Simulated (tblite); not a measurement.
**C4H9AlF2O: frequency calculation**

The run: frequency calculation of C4H9AlF2O. Method and program: GFN2-xTB harmonic vibrations, gas phase (tblite 0.8.0).

It belongs to a series of runs on one base structure; here: H on C replaced by F.

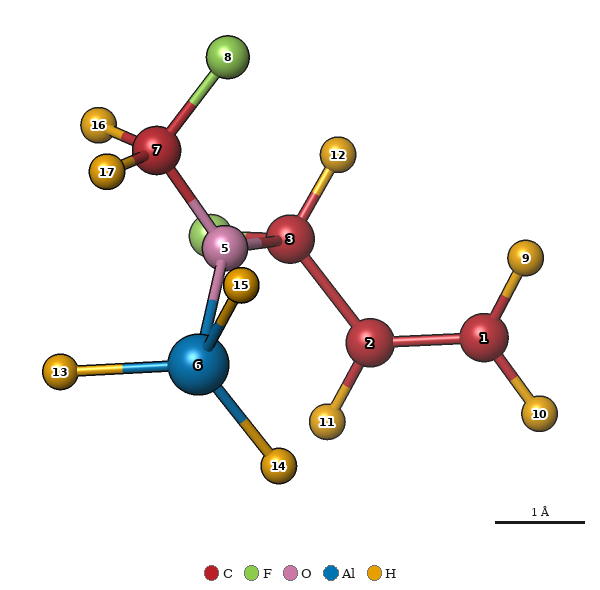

Fig. 1: The structure (ball-and-stick view, seen at a tilt; atoms are numbered from 1 in the order of the input). Sticks mark near contacts. Bond lengths as drawn: Al–H 1.56 to 1.58 Å, Al–O 1.92 Å, C–C 1.32 to 1.50 Å, C–F 1.36 to 1.37 Å, C–H 1.08 to 1.10 Å and C–O 1.39 to 1.40 Å.

Input
```
{"job": {"kind": "ir", "xc": "GFN2-xTB", "basis": "xTB"}, "charge": 0, "multiplicity": 1}
C      2.577551    -0.526335     0.163310
C      1.701941     0.321383    -0.342430
C      0.535945     0.839996     0.436880
F      0.343132     2.174009     0.169709
O     -0.640475     0.170316     0.061572
Al    -1.181691    -1.072591    -1.302964
C     -1.758655     0.481764     0.821455
F     -1.577570     0.039991     2.093004
H      2.494816    -0.901125     1.170183
H      3.402086    -0.891656    -0.422397
H      1.770782     0.705611    -1.348985
H      0.688096     0.759266     1.525073
H     -2.295979    -0.138745    -1.929207
H      0.173066    -1.270056    -2.051786
H     -1.694366    -2.182846    -0.307903
H     -1.940168     1.563187     0.871109
H     -2.605510    -0.060140     0.383467
```

The first line tells a small driver script what to run in tblite; the rest is the geometry in Å.

Hardware: 1 CPU thread, shared host.

Launched with:
```bash
OMP_NUM_THREADS=1 python <driver script> task.json out
```

Log
```
mode    cm-1     km/mol
  1      33.6      2.98
  2      66.8      1.34
  3      86.5      3.60
  4     122.0      5.36
  5     163.5      1.70
  6     188.8      1.00
  7     260.0      1.89
  8     270.3     10.03
  9     287.9      8.21
 10     350.1      2.34
 11     444.0     12.36
 12     510.9     13.99
 13     526.8     37.54
 14     584.3      3.56
 15     597.9      5.13
 16     659.1     14.19
 17     768.0    449.64
 18     778.2    210.21
 19     815.1    572.75
 20     901.7     16.81
 21     907.0      3.92
 22     953.2     72.05
 23     999.1    105.82
 24    1015.2    122.56
 25    1040.8     69.71
 26    1074.0     98.84
 27    1093.7    115.36
 28    1143.3     19.98
 29    1209.3      0.76
 30    1236.3      3.26
 31    1277.0      3.00
 32    1297.8     16.16
 33    1307.9      3.21
 34    1397.0      5.47
 35    1402.0      8.83
 36    1620.9    339.07
 37    1650.3    201.23
 38    1705.5      0.16
 39    1717.5    328.21
 40    2886.5     19.33
 41    2928.1      8.62
 42    2935.1     10.95
 43    3092.7      1.65
 44    3107.9      7.71
 45    3148.4      7.51
```

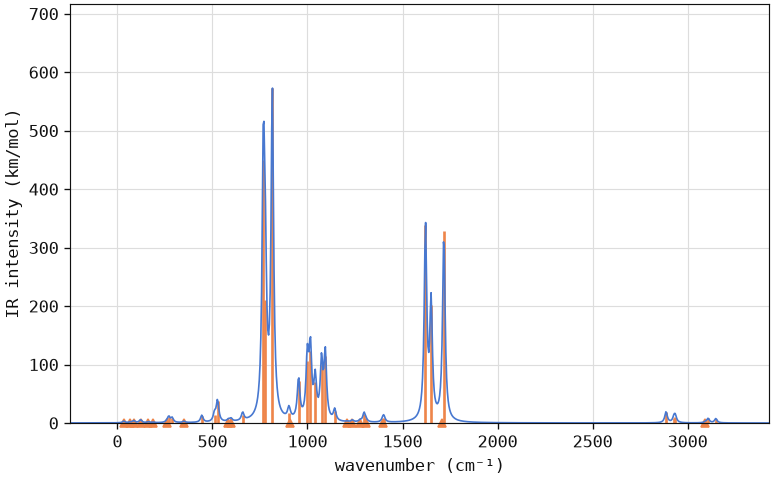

Fig. 2: Harmonic infrared spectrum, unscaled: sticks (degenerate modes added up, dark ones marked on the axis) with a Lorentzian envelope of 16 cm⁻¹ full width, scaled to the tallest stick. 45 modes from 34 to 3148 cm⁻¹, none imaginary. The strongest line is at 815 cm⁻¹ (573 km/mol).

Summary

| quantity | value |
| --- | --- |
| outcome | converged |
| total energy | −755.3015 eV |
| zero-point energy | 72.2820 kcal/mol |
| wall time | 0.8 s |
| peak memory | 0.18 GiB |

Hardware used: one thread of Intel Xeon at 2.7 GHz. The machine was shared with other jobs.
